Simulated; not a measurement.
**Alloy of AlN and ScN (15 of 48 Al sites exchanged), 96 atoms with displaced atoms, biaxial strain -1.0 %**

Aim: forces and frontier levels of a cell whose atoms are off their sites, by PBEsol and HSE06.

Program: an electronic-structure code, PAW, plane waves. These are calculated values, not measurements.

## Step 1: The system as built

96 atoms (33 Al, 15 Sc, 48 N); a = 9.797 Å, b = 11.313 Å, c = 9.628 Å, α = 90.00°, β = 90.00°, γ = 90.00°. All atoms were shaken off their sites by about 0.09 Å along each axis.

Plan of the steps: (2) PBEsol single point at the single k point (¼, ¼, ¼), on 1 × NVIDIA H100 80GB HBM3 with 2 threads of AMD EPYC 7R13; (3) HSE06 single point at the single k point (¼, ¼, ¼), on 1 × NVIDIA H100 80GB HBM3 with 2 threads of AMD EPYC 7R13.

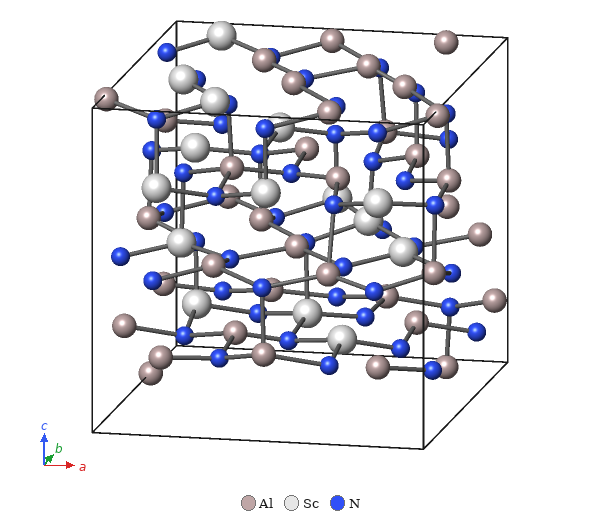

Start, viewed slightly off an axis; aluminium light grey, scandium white, nitrogen blue. Atoms on faces are repeated.

## Step 2: Single point with PBEsol

in.yaml

```yaml
crystal:
  lattice:
    - [9.797149, 0.000000, 0.000000]
    - [0.000000, 11.312773, 0.000000]
    - [0.000000, 0.000000, 9.627664]
  atoms:
    - { symbol: Al, position: [0.186801, 0.077827, 0.220196] }
    - { symbol: Al, position: [0.011958, 0.333333, 0.240233] }
    - { symbol: Al, position: [0.992676, 0.332527, 0.738712] }
    - { symbol: Al, position: [0.496705, 0.082138, 0.243860] }
    - { symbol: Al, position: [0.347818, 0.330495, 0.237199] }
    - { symbol: Al, position: [0.338315, 0.327890, 0.745595] }
    - { symbol: Al, position: [0.001713, 0.837746, 0.233705] }
    - { symbol: Al, position: [0.005868, 0.844304, 0.735826] }
    - { symbol: Al, position: [0.848058, 0.056828, 0.229112] }
    - { symbol: Al, position: [0.657133, 0.331663, 0.727732] }
    - { symbol: Al, position: [0.498673, 0.587141, 0.742747] }
    - { symbol: Al, position: [0.323645, 0.853098, 0.227572] }
    - { symbol: Al, position: [0.832709, 0.576384, 0.227197] }
    - { symbol: Al, position: [0.831993, 0.586810, 0.738777] }
    - { symbol: Al, position: [0.673861, 0.845205, 0.227652] }
    - { symbol: Al, position: [0.672738, 0.831993, 0.738782] }
    - { symbol: Al, position: [0.990337, 0.160176, 0.499551] }
    - { symbol: Al, position: [0.999227, 0.171227, 0.981707] }
    - { symbol: Al, position: [0.319997, 0.180226, 0.482925] }
    - { symbol: Al, position: [0.003380, 0.657555, 0.485561] }
    - { symbol: Al, position: [0.008002, 0.662868, 0.005761] }
    - { symbol: Al, position: [0.674413, 0.148096, 0.482206] }
    - { symbol: Al, position: [0.671323, 0.173433, 0.974719] }
    - { symbol: Al, position: [0.509815, 0.421071, 0.486755] }
    - { symbol: Al, position: [0.502152, 0.416708, 0.991295] }
    - { symbol: Al, position: [0.339627, 0.672393, 0.494338] }
    - { symbol: Al, position: [0.351652, 0.658413, 0.989270] }
    - { symbol: Al, position: [0.174703, 0.925864, 0.488112] }
    - { symbol: Al, position: [0.836233, 0.421128, 0.995354] }
    - { symbol: Al, position: [0.665324, 0.664176, 0.985096] }
    - { symbol: Al, position: [0.489705, 0.923468, 0.985102] }
    - { symbol: Al, position: [0.836967, 0.924140, 0.491380] }
    - { symbol: Al, position: [0.835096, 0.918875, 0.998804] }
    - { symbol: Sc, position: [0.175545, 0.072291, 0.743317] }
    - { symbol: Sc, position: [0.502482, 0.084520, 0.741697] }
    - { symbol: Sc, position: [0.169368, 0.574746, 0.251165] }
    - { symbol: Sc, position: [0.158140, 0.600927, 0.724906] }
    - { symbol: Sc, position: [0.842913, 0.079295, 0.729294] }
    - { symbol: Sc, position: [0.670508, 0.330888, 0.231949] }
    - { symbol: Sc, position: [0.503188, 0.577164, 0.238826] }
    - { symbol: Sc, position: [0.354275, 0.836518, 0.734371] }
    - { symbol: Sc, position: [0.325650, 0.176108, 0.988836] }
    - { symbol: Sc, position: [0.164483, 0.410920, 0.483311] }
    - { symbol: Sc, position: [0.169875, 0.413006, 0.986253] }
    - { symbol: Sc, position: [0.157464, 0.916147, 0.985575] }
    - { symbol: Sc, position: [0.832566, 0.418973, 0.487009] }
    - { symbol: Sc, position: [0.663143, 0.671489, 0.506316] }
    - { symbol: Sc, position: [0.504766, 0.925372, 0.499708] }
    - { symbol: N, position: [0.984738, 0.167999, 0.197132] }
    - { symbol: N, position: [0.991829, 0.168322, 0.706308] }
    - { symbol: N, position: [0.342181, 0.163130, 0.203014] }
    - { symbol: N, position: [0.329436, 0.169350, 0.699505] }
    - { symbol: N, position: [0.172368, 0.417555, 0.195488] }
    - { symbol: N, position: [0.169829, 0.416809, 0.697496] }
    - { symbol: N, position: [0.993190, 0.658564, 0.183978] }
    - { symbol: N, position: [0.011846, 0.660584, 0.692894] }
    - { symbol: N, position: [0.673352, 0.164693, 0.196832] }
    - { symbol: N, position: [0.683546, 0.181723, 0.688453] }
    - { symbol: N, position: [0.490471, 0.401238, 0.200819] }
    - { symbol: N, position: [0.494530, 0.418882, 0.711615] }
    - { symbol: N, position: [0.331933, 0.663627, 0.206363] }
    - { symbol: N, position: [0.336595, 0.667181, 0.696966] }
    - { symbol: N, position: [0.161471, 0.914881, 0.199427] }
    - { symbol: N, position: [0.159764, 0.914447, 0.712878] }
    - { symbol: N, position: [0.822054, 0.426664, 0.186530] }
    - { symbol: N, position: [0.837193, 0.423344, 0.705683] }
    - { symbol: N, position: [0.652478, 0.674321, 0.208848] }
    - { symbol: N, position: [0.677890, 0.668614, 0.690560] }
    - { symbol: N, position: [0.502780, 0.928286, 0.194964] }
    - { symbol: N, position: [0.500452, 0.919442, 0.698649] }
    - { symbol: N, position: [0.848494, 0.911240, 0.185735] }
    - { symbol: N, position: [0.844676, 0.909073, 0.703265] }
    - { symbol: N, position: [0.157963, 0.096850, 0.450151] }
    - { symbol: N, position: [0.170212, 0.094153, 0.948916] }
    - { symbol: N, position: [0.000706, 0.332222, 0.453232] }
    - { symbol: N, position: [0.985707, 0.326463, 0.945576] }
    - { symbol: N, position: [0.490535, 0.086191, 0.448344] }
    - { symbol: N, position: [0.502127, 0.076443, 0.941953] }
    - { symbol: N, position: [0.331089, 0.331552, 0.462675] }
    - { symbol: N, position: [0.326528, 0.330209, 0.939469] }
    - { symbol: N, position: [0.162545, 0.589111, 0.439052] }
    - { symbol: N, position: [0.168729, 0.573681, 0.942653] }
    - { symbol: N, position: [0.006951, 0.829888, 0.456198] }
    - { symbol: N, position: [0.015785, 0.824910, 0.951385] }
    - { symbol: N, position: [0.830703, 0.081026, 0.455419] }
    - { symbol: N, position: [0.842478, 0.072699, 0.947273] }
    - { symbol: N, position: [0.672713, 0.332483, 0.455776] }
    - { symbol: N, position: [0.656188, 0.315903, 0.954008] }
    - { symbol: N, position: [0.494652, 0.590095, 0.452519] }
    - { symbol: N, position: [0.490792, 0.590878, 0.956863] }
    - { symbol: N, position: [0.338827, 0.841604, 0.454864] }
    - { symbol: N, position: [0.327261, 0.834519, 0.949674] }
    - { symbol: N, position: [0.822562, 0.587213, 0.457343] }
    - { symbol: N, position: [0.824405, 0.598662, 0.928826] }
    - { symbol: N, position: [0.666660, 0.825265, 0.438340] }
    - { symbol: N, position: [0.657589, 0.825494, 0.936505] }
  symmetry: { detect: false }
kpoints:
  mp_grid: { grid: [1, 1, 1], shift: [0.25, 0.25, 0.25] }
hamiltonian:
  xc: pbesol
scf:
  occupations: { method: fermi_dirac, width: 0.01 }
output:
  forces: true
  eigenvalues: true
  stress: true
  populations: true
  eigenstates: { kpoints: [[0.25, 0.25, 0.25]], e_range: [-6.0, 6.0], localisation: true }
  write_density: true
  write_potential: true
  elf: true
  volumetric_format: npy
```

Command:

```bash
$ dft run in.yaml --threads 2 --pin off --max-ram 30400MiB --runs-dir r --events-out ev --progress --plain --backend cuda --devices 0, --max-vram 18GiB
```

What it wrote (excerpt; [...] marks lines left out):

```text
Pseudopotentials: kind: paw
Functional definition: PBEsol
[...]
Crystal: 96 atoms, lattice volume = 1067.062 Å³
Basis set: ecut = 420 eV, 20821 PW (Γ), exchange–correlation on 144×160×144 points (8 copies of the dense FFT grid, shifted against one another)
Bands: 348, of which v1, the nominal top of the filled ones, is band 252 counted from 1 (251 counted from 0)
Symmetry: 1 space group operations
k-points: 1
[...]
SCF iter   1: F=—  HF=-67259.485883 eV  |F-HF|=—  |Δ(HF+E_count)|=         —  Δρ=1.08e-2  dr2=1.35e0  ethr=1.77e-3  ⟨swp⟩=6.0  Hψ=1428  notcnv=0  defer=72
[...]
SCF iter   9: F=-67259.116530 eV  HF=-67259.116530 eV  |F-HF|=4.91e-8  |Δ(HF+E_count)|=   1.06e-7  Δρ=2.71e-6  dr2=8.21e-8  ethr=1.98e-11  ⟨swp⟩=18.0  Hψ=3225  notcnv=0
[...]
NSCF: frozen V_eff on 1 k-points
SCF converged after 9 iterations
Free energy (F): -67259.116530 eV
[...]
E sigma→0 (E₀):  -67259.116530 eV
Fermi energy:    10.163460 eV
[...]
--- Forces (eV/Å), atoms counted from 1 ---
  atom   1  Al    -3.58815273     1.48544275     1.88856224
  atom   2  Al    -1.35334111    -1.29552009     0.53382456
[... 6 atoms left out ...]
  atom   9  Al    -1.48350779     7.11169333     1.09743956
[... 13 atoms left out ...]
  atom  23  Al     0.55695405    -6.90837904     2.45372005
[... 3 atoms left out ...]
  atom  27  Al    -8.88152020     4.41788844     2.49647849
[... 9 atoms left out ...]
  atom  37  Sc     9.47863523    -7.96172016     3.64470248
[... 3 atoms left out ...]
  atom  41  Sc    -7.09180445    -3.17122352     1.79450351
[... 14 atoms left out ...]
  atom  56  N    -12.99349263     6.74183009    -2.95899287
[... 31 atoms left out ...]
[...]
[... 1 atom left out ...]
[...]
[... 6 atoms left out ...]
[...]
--- Stress (GPa, compression-positive) ---
       15.695553       0.788482      -0.534830
        0.788484      18.014178      -0.283115
       -0.534824      -0.283113       6.327240
  P = ⅓ Tr σ = 13.3457 GPa (133.457 kbar)
--- Band table (eV) ---
  k-point 0: bands = [... 240 lower levels ..., "7.8841", "7.9168", "7.9728", "8.0101", "8.0299", "8.0751", "8.1302", "8.1796", "8.2491", "8.2923", "8.4431", "8.6435", "11.6834", "11.8953", "11.9321", "12.0443", "12.0988", "12.1775", "12.2314", "12.2691", "12.3187", "12.4779", "12.4925", [...]
--- Löwdin populations: 96 sites ---
  site symbol       q [e]
     0     Al      2.0155
     1     Al      2.0422
[... 94 atoms left out ...]
  spilling = 0.006044 (of n_electrons = 504.000000)
```

It took 54 s on 1 × NVIDIA H100 80GB HBM3 with 2 threads of AMD EPYC 7R13, shared host; peak host memory 1.6 GiB.

At the single k point (¼, ¼, ¼) the filled levels end at 8.644 eV and the empty ones begin at 11.683 eV, a spacing of 3.04 eV.

Frontier states and how far they spread:

| level (eV) | spin | filling | atoms sharing it | main element | its share | largest atom |
| --- | --- | --- | --- | --- | --- | --- |
| -0.39 | both | 2.00 | 20.5 | N | 0.82 | N54 (0.14) |
| -0.35 | both | 2.00 | 23.9 | N | 0.82 | N54 (0.14) |
| -0.20 | both | 2.00 | 9.9 | N | 0.78 | N56 (0.27) |
| 0.00 | both | 2.00 | 5.9 | N | 0.81 | N54 (0.37) |
| 3.04 | both | 0.00 | 25.5 | Sc | 0.40 | Sc41 (0.10) |
| 3.25 | both | 0.00 | 52.7 | N | 0.42 | – |
| 3.29 | both | 0.00 | 38.0 | N | 0.39 | – |
| 3.40 | both | 0.00 | 40.0 | Sc | 0.41 | – |

Forces on the displaced atoms, rms: Al 4.05, Sc 5.55, N 4.86 eV/Å; the largest is 14.93 eV/Å.

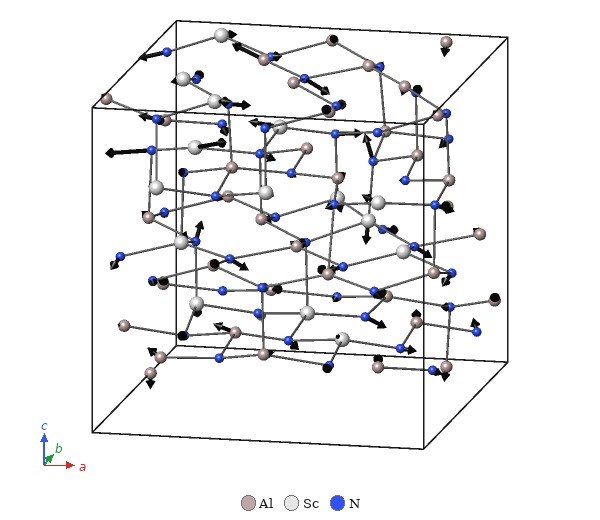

Forces as black arrows, 0.12 Å for 1 eV/Å.

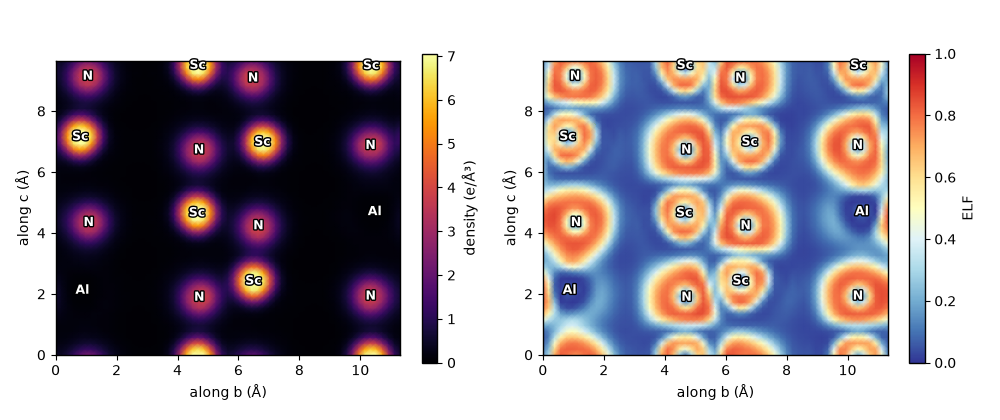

Density (left) and ELF (right) in a lattice plane of the grid's cell (edges 11.31 and 9.63 Å, at 0.172 of the third edge), which holds Al and Sc and N. Only atoms in the plane are labelled. Both are smooth fields of the valence electrons: close to the nuclei they are not physical.

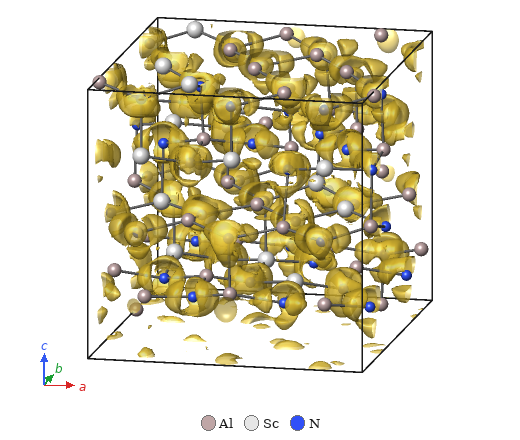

Surface of ELF = 0.82, drawn in one cell.

Outside the cores ELF peaks at 0.89 on the N–Al line, 0.8 Å from N; 0.88 beside N, off the lines to its neighbours, 0.7 Å from N; 0.86 in the shell around N, 0.7 Å from N.

(Continued in part 2 of 2.)
